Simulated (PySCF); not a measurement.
**Run report: C$_{2}$H$_{3}$BCuF$_{2}$ (charge +1), geometry relaxation**

C$_{2}$H$_{3}$BCuF$_{2}$, charge +1, computed with PBE0-D3(BJ)/def2-SVP geometry optimisation, gas phase (PySCF 2.14.0).

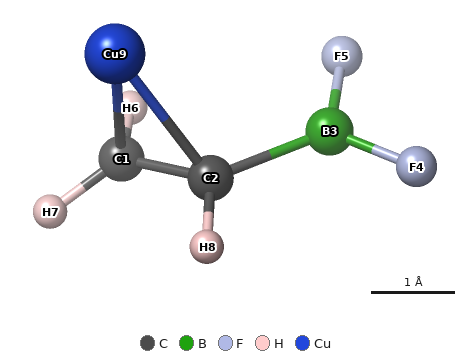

The structure as given in the input (ball-and-stick view, seen at a tilt; atoms are numbered from 1 in the order of the input). Sticks mark near contacts. Bond lengths as drawn: B–C 1.59 Å, B–F 1.30 Å, C–C 1.37 Å, C–Cu 2.07 to 2.08 Å and C–H 1.08 to 1.09 Å.

Input file
```
{"job": {"xc": "PBE0", "basis": "def2-SVP", "d3": "d3bj", "grid": 1, "kind": "geom"}, "charge": 1, "multiplicity": 1}
C     -1.241726     0.489722    -0.048341
C     -0.295390    -0.356737     0.476768
B      1.268105    -0.087811     0.313027
F      2.146757    -1.002031     0.580800
F      1.698044     1.071287    -0.104308
H     -0.932732     1.393363    -0.564145
H     -2.252690     0.149380    -0.245092
H     -0.595562    -1.373574     0.720944
Cu    -1.060179     0.862324     1.981755
```

The first line tells a small driver script what to run in PySCF; the rest is the geometry in Å.

Run on 1 CPU thread, shared host.

Launch command:
```bash
OMP_NUM_THREADS=1 python <driver script> task.json out
```

What the program printed
```
step   0  E = -1941.90116583  max force = 0.011198
step   1  E = -1941.90350653  max force = 0.003731
step   2  E = -1941.90346284  max force = 0.005169
step   3  E = -1941.90374940  max force = 0.001711
step   4  E = -1941.90377889  max force = 0.001007
step   5  E = -1941.90380091  max force = 0.000667
step   6  E = -1941.90381644  max force = 0.000521
step   7  E = -1941.90382904  max force = 0.000368
optimisation converged
```

Trajectory as extended XYZ (Å, eV, eV/Å), 8 frames, from step=0 to step=7
```
9
Properties=species:S:1:pos:R:3:forces:R:3 step=0 energy=-52841.82224
C    -1.2417    0.4897   -0.0483    0.3376  -0.3359  -0.4074
C    -0.2954   -0.3567    0.4768    0.4999   0.0023  -0.2409
B     1.2681   -0.0878    0.3130    0.0215   0.2194   0.0478
F     2.1468   -1.0020    0.5808   -0.0363  -0.4684   0.1761
F     1.6980    1.0713   -0.1043   -0.2593   0.3790  -0.0596
H    -0.9327    1.3934   -0.5642    0.0864   0.5758  -0.0351
H    -2.2527    0.1494   -0.2451   -0.5327  -0.0734   0.0969
H    -0.5956   -1.3736    0.7209   -0.1870  -0.3471   0.2930
Cu   -1.0602    0.8623    1.9818    0.0699   0.0482   0.1293
9
Properties=species:S:1:pos:R:3:forces:R:3 step=1 energy=-52841.88593
C    -1.1709    0.3948   -0.2784   -0.1063   0.0727  -0.0493
C    -0.2753   -0.4234    0.3657    0.1043  -0.0465   0.1494
B     1.2492   -0.0094    0.5289   -0.1919  -0.1149   0.1558
F     2.1128   -0.8752    0.9739    0.0328   0.1263  -0.1387
F     1.5797    1.2405    0.3053    0.1118  -0.0219  -0.0341
H    -0.8414    1.3472   -0.7219   -0.0579  -0.0277   0.0709
H    -2.1908    0.0608   -0.5153    0.0564   0.0156  -0.0498
H    -0.5906   -1.4421    0.6377    0.0128   0.0377   0.0052
Cu   -1.1352    0.8479    1.8104    0.0380  -0.0412  -0.1094
9
Properties=species:S:1:pos:R:3:forces:R:3 step=2 energy=-52841.88474
C    -1.2245    0.4097   -0.1340   -0.0838   0.1353   0.0471
C    -0.2808   -0.4112    0.4450   -0.2658  -0.0994   0.0645
B     1.2527   -0.0376    0.3619    0.0240  -0.0480  -0.2351
F     2.1604   -0.9395    0.5962    0.0565   0.1213   0.0575
F     1.5692    1.1917    0.0210    0.1116  -0.1350   0.1313
H    -0.9267    1.3688   -0.5927   -0.0605  -0.1627   0.0005
H    -2.2695    0.0925   -0.2831    0.1478   0.0377   0.0112
H    -0.5918   -1.4208    0.7651    0.0858   0.1369  -0.0596
Cu   -0.9490    0.8883    1.9284   -0.0155   0.0140  -0.0175
9
Properties=species:S:1:pos:R:3:forces:R:3 step=3 energy=-52841.89254
C    -1.2267    0.4321   -0.1433    0.0265  -0.0199   0.0210
C    -0.2962   -0.3962    0.4467   -0.0444  -0.0368  -0.0535
B     1.2538   -0.0763    0.3710    0.0880   0.0569  -0.0552
F     2.1372   -0.9968    0.6206   -0.0181  -0.0550   0.0444
F     1.6353    1.1415    0.0646   -0.0580   0.0012   0.0088
H    -0.9221    1.3715   -0.6257    0.0190   0.0005  -0.0342
H    -2.2680    0.1192   -0.2958   -0.0029   0.0110   0.0254
H    -0.6194   -1.3954    0.7720   -0.0055   0.0094   0.0046
Cu   -0.9541    0.9416    1.8959   -0.0046   0.0326   0.0390
9
Properties=species:S:1:pos:R:3:forces:R:3 step=4 energy=-52841.89334
C    -1.2294    0.4788   -0.0972   -0.0518  -0.0492   0.0239
C    -0.3169   -0.3894    0.4608    0.0138   0.0138  -0.0434
B     1.2432   -0.1504    0.3061    0.0007   0.0075   0.0394
F     2.0911   -1.1049    0.5547   -0.0126  -0.0017  -0.0046
F     1.6603    1.0420   -0.0461   -0.0065   0.0156   0.0024
H    -0.9067    1.3919   -0.6165    0.0467  -0.0014  -0.0268
H    -2.2914    0.2148   -0.1903    0.0057   0.0290   0.0253
H    -0.6756   -1.3634    0.8216   -0.0119   0.0049   0.0128
Cu   -0.8352    1.0235    1.9163    0.0160  -0.0184  -0.0290
9
Properties=species:S:1:pos:R:3:forces:R:3 step=5 energy=-52841.89394
C    -1.2286    0.4785   -0.0982   -0.0258  -0.0122   0.0067
C    -0.3186   -0.3911    0.4608    0.0107  -0.0088  -0.0343
B     1.2413   -0.1515    0.3072   -0.0069   0.0100   0.0336
F     2.0900   -1.1047    0.5564   -0.0038  -0.0011  -0.0045
F     1.6558    1.0423   -0.0445    0.0020   0.0052   0.0044
H    -0.8989    1.3888   -0.6193    0.0234  -0.0106  -0.0183
H    -2.2917    0.2204   -0.1903   -0.0057   0.0221   0.0190
H    -0.6798   -1.3636    0.8234   -0.0063   0.0043   0.0130
Cu   -0.8303    1.0237    1.9140    0.0125  -0.0089  -0.0197
9
Properties=species:S:1:pos:R:3:forces:R:3 step=6 energy=-52841.89436
C    -1.2282    0.4765   -0.0984    0.0005   0.0194  -0.0083
C    -0.3199   -0.3945    0.4609    0.0011  -0.0252  -0.0268
B     1.2389   -0.1497    0.3072   -0.0037   0.0175   0.0205
F     2.0932   -1.0981    0.5544    0.0008  -0.0082  -0.0001
F     1.6466    1.0474   -0.0433    0.0059  -0.0090   0.0084
H    -0.8911    1.3839   -0.6207   -0.0026  -0.0156  -0.0094
H    -2.2926    0.2246   -0.1897   -0.0110   0.0129   0.0141
H    -0.6823   -1.3660    0.8249    0.0014   0.0041   0.0114
Cu   -0.8253    1.0186    1.9140    0.0078   0.0042  -0.0097
9
Properties=species:S:1:pos:R:3:forces:R:3 step=7 energy=-52841.89471
C    -1.2284    0.4760   -0.1010   -0.0189  -0.0117   0.0048
C    -0.3214   -0.3972    0.4576    0.0101   0.0049  -0.0188
B     1.2378   -0.1498    0.3092   -0.0031  -0.0093   0.0104
F     2.0940   -1.0965    0.5569   -0.0070  -0.0076   0.0018
F     1.6448    1.0493   -0.0350    0.0038   0.0024   0.0026
H    -0.8903    1.3793   -0.6284    0.0064   0.0044  -0.0063
H    -2.2949    0.2296   -0.1865    0.0063   0.0059   0.0075
H    -0.6848   -1.3667    0.8258   -0.0016   0.0007   0.0082
Cu   -0.8174    1.0187    1.9106    0.0041   0.0102  -0.0102
```

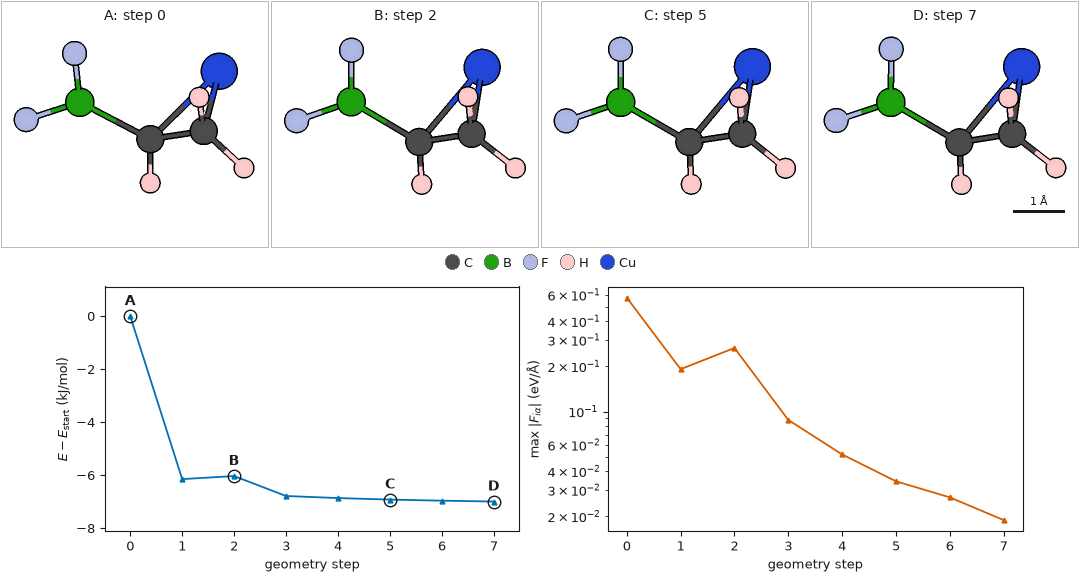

Frames of the relaxation (ball-and-stick view, seen at an oblique angle) above the curves, on which the letters mark them (steps are counted from 0).

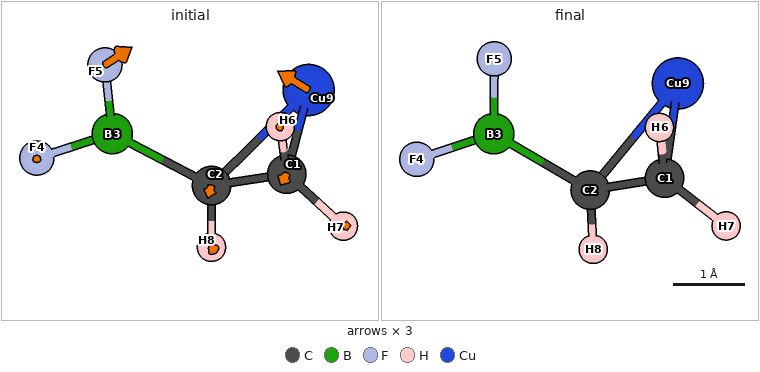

Before (left) and after (right) the relaxation, at one scale (ball-and-stick view, seen at an oblique angle). The orange arrows give the displacements, magnified 3 times. Over 7 geometry steps the energy falls by 6.99 kJ/mol. The largest force component goes from 0.58 to 0.019 eV/Å. The largest moves after the best rigid fit, 0.19 Å, are those of F5 and Cu9. By element the largest moves are Cu 0.19 Å, F 0.19 Å, C 0.07 Å, H 0.06 Å, B 0.02 Å. Among the contacts that change: C1–Cu9 2.072 → 2.124 Å, C1–H6 1.085 → 1.099 Å, C1–H7 1.085 → 1.098 Å, C2–B3 1.595 → 1.586 Å. Among the angles that change: B3–C2–Cu9 109.6° → 101.1°, H6–C1–Cu9 106.9° → 100.7°, B3–C2–H8 116.8° → 119.6°. (Atoms are counted from 1 in the order of the input.)

Key numbers

- outcome: converged
- total energy: −1941.903829 hartree
- point group: C1
- wall time: 48 s
- peak memory: 0.51 GiB

Hardware used: one thread of Arm Neoverse V1. The machine was shared with other jobs.
